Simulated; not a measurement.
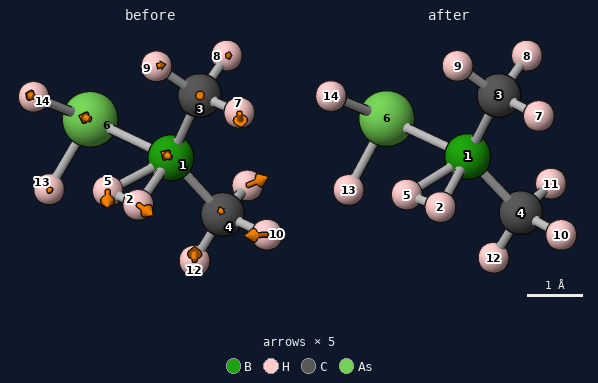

The structure of C$_{2}$H$_{10}$AsB (started from a transition state, displaced along its imaginary mode) before (left) and after (right) a relaxation, at one scale. The orange arrows give the displacements, magnified 5 times.

Style: ball-and-stick. Shown from a free direction.

Theory: RKS PBE0-D4/def2-TZVP.

Input
```yaml
crystal:
  periodic: [false, false, false]
  atoms:
    - {symbol: B, position_ang: [-0.061268, 0.048899, 0.037216]}
    - {symbol: H, position_ang: [-0.946439, 0.491526, -1.017358]}
    - {symbol: C, position_ang: [0.587188, 1.451415, 0.435056]}
    - {symbol: C, position_ang: [-1.107426, -0.727997, 0.955359]}
    - {symbol: H, position_ang: [-0.422739, 0.012487, -1.331717]}
    - {symbol: As, position_ang: [1.367968, -1.240681, -0.776599]}
    - {symbol: H, position_ang: [-0.122277, 2.203285, 0.801695]}
    - {symbol: H, position_ang: [1.286931, 1.247513, 1.255711]}
    - {symbol: H, position_ang: [1.173930, 1.907623, -0.367899]}
    - {symbol: H, position_ang: [-1.857799, -0.089160, 1.431452]}
    - {symbol: H, position_ang: [-0.528183, -1.191316, 1.761819]}
    - {symbol: H, position_ang: [-1.630598, -1.539825, 0.447435]}
    - {symbol: H, position_ang: [0.483221, -2.153263, -1.631545]}
    - {symbol: H, position_ang: [1.777692, -0.420608, -2.000625]}
basis:
  gaussian: {orbitals: def2-TZVP}
hamiltonian: {xc: pbe0, dispersion: d4}
relax: {f_tol: 0.005, max_steps: 200}
```

Launched with:
```bash
dft run in.yaml --threads 8 --pin off --events-out ev --progress --plain --max-ram 19148MiB
```

### What changed between the two?

H5 moves most after the best rigid fit: 0.11 Å. Largest moves by element: H 0.11 Å, As 0.06 Å, B 0.06 Å, C 0.04 Å. Near-neighbour distances that change, for instance: B1–H2 1.446 → 1.528 Å, B1–H5 1.416 → 1.476 Å, H2–H5 0.776 → 0.806 Å, As6–H13 1.532 → 1.523 Å. Among the angles between lasting bonds that change: H5–B1–As6 77.4° → 83.1°, C3–B1–C4 123.5° → 120.3°, B1–As6–H13 100.9° → 98.9°. After 7 accepted moves (8 points after the start) the energy has fallen by 1.69 kcal/mol. The largest force component goes from 1 to 0.0043 eV/Å. The line search rejected the trial step at point 3 of the run, counted from 0. Cost: 57 s on 8 threads of Intel Xeon @ 2.50GHz, with other jobs on the host.
